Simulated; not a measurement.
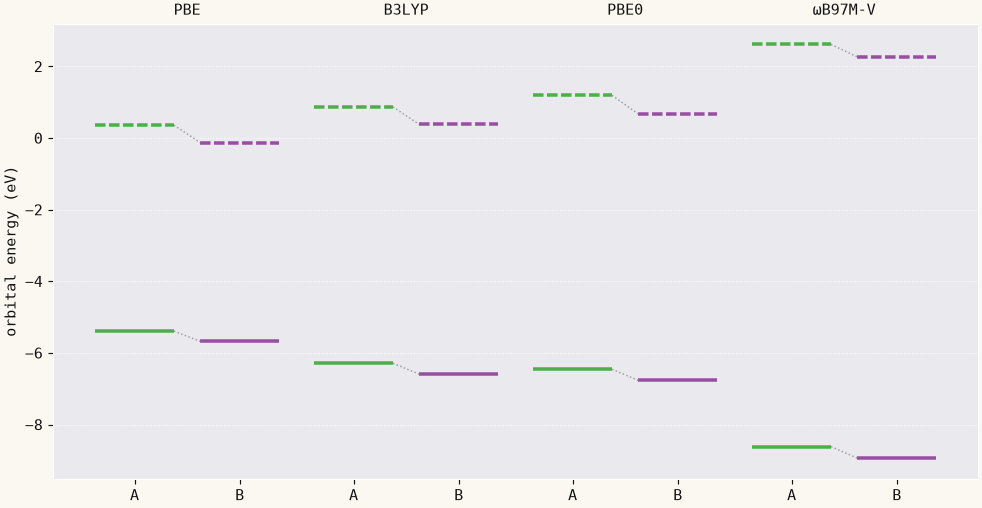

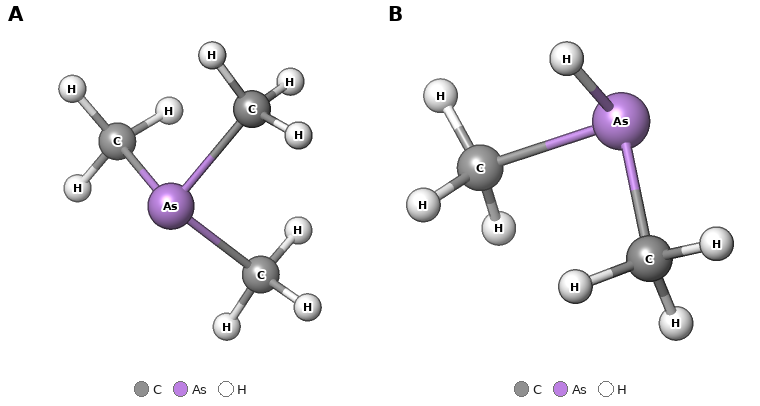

One change: A, C₃H₉As (SMILES C[As](C)C), becomes B, C₂H₇As (SMILES C[AsH]C). CH₃ on As is replaced by H. HOMO (solid) and LUMO (dashed) computed in def2-TZVPP at PBE0-D4/def2-TZVP geometries, both minima by their frequencies, gas phase. Empty levels above zero depend strongly on the basis.

### What does the change do to HOMO and LUMO?

PBE: the HOMO falls by 0.29 eV, the LUMO falls by 0.48 eV, and the separation goes from 5.75 to 5.55 eV. B3LYP: the HOMO falls by 0.30 eV, the LUMO falls by 0.49 eV, and the separation goes from 7.16 to 6.98 eV. PBE0: the HOMO falls by 0.31 eV, the LUMO falls by 0.52 eV, and the separation goes from 7.65 to 7.44 eV. ωB97M-V: the HOMO falls by 0.32 eV, the LUMO falls by 0.35 eV, and the separation goes from 11.23 to 11.20 eV.

### Do the functionals agree on the effect?

They agree on the direction for both levels; the HOMO shift lies between −0.32 and −0.29 eV and the LUMO shift between −0.52 and −0.35 eV, while the separations themselves differ by up to 5.6 eV between functionals.
